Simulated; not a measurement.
# CaS: the cost of one run

Computed with an electronic-structure code (DFT PBE, scalar-relativistic, plane waves, PAW, unless a step's input says otherwise).

1 further run of the same task is left out (it didn't finish). Runs told in other sessions of the task aren't counted.

## 1. Starting point

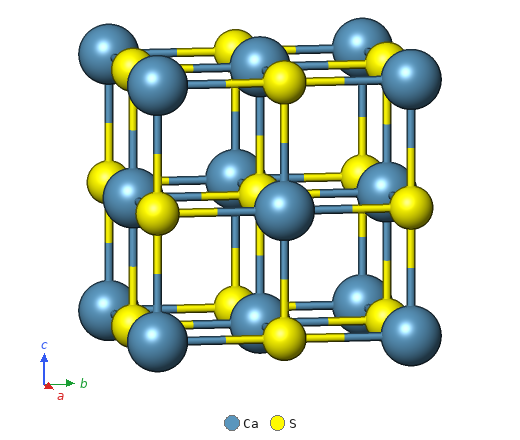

Start, viewed slightly off an axis; calcium blue, sulfur yellow. Atoms on the faces are drawn again on the opposite ones. The cell drawn here is the conventional one.

As a file:

```xyz
2
Lattice="0.0000 2.8558 2.8558 2.8558 0.0000 2.8558 2.8558 2.8558 0.0000" Properties=species:S:1:pos:R:3 pbc="T T T"
Ca    0.0000    0.0000    0.0000
S     2.8558    2.8558    2.8558
```

The cell was relaxed beforehand at this level, from a generated guess; it needn't be the stable form of this composition. At a tolerance of 0.02 Å it has space group Fm-3m (No. 225); it has 23.29 Å³/atom, an uncorrected energy of -2.17 eV/atom over the elements.

## 2. Electronic structure at the relaxed geometry

input.yaml

```yaml
crystal:
  lattice:
    - [0.0, 2.8558081102, 2.8558081102]
    - [2.8558081102, 0.0, 2.8558081102]
    - [2.8558081102, 2.8558081102, 0.0]
  atoms:
    - { symbol: Ca, position: [0.0, 0.0, 0.0] }
    - { symbol: S, position: [0.5, 0.5, 0.5] }
basis:
  ecutwfc: 420
kpoints:
  mp_grid: { grid: [8, 8, 8] }
  band_path:
    path:
      - [[0.0, 0.0, 0.0], [0.5, 0.0, 0.5], [0.625, 0.25, 0.625]]
      - [[0.375, 0.375, 0.75], [0.0, 0.0, 0.0], [0.5, 0.5, 0.5], [0.5, 0.25, 0.75], [0.5, 0.0, 0.5]]
    npoints: 14
hamiltonian:
  xc: pbe
scf:
  occupations: { method: gaussian, width: 0.02 }
  n_extra_bands: 6
output:
  forces: true
  stress: true
  eigenvalues: true
  populations: true
  dos: { projected: true, de: 0.02, nscf_kmesh: { grid: [12, 12, 12] } }
  bader: true
  write_density: true
  write_potential: true
  elf: true
  volumetric_format: npy
```

Run with:

```
dft run input.yaml --threads 1 --pin off --max-ram 2560MiB --backend cpu --events-out ev --progress --plain --runs-dir out
```

Q: Estimate wall time and peak memory on 1 thread of Intel Xeon 6985P-C at 2.30GHz (Granite Rapids), shared host.

About 7.3 s, with a peak of 0.35 GiB.
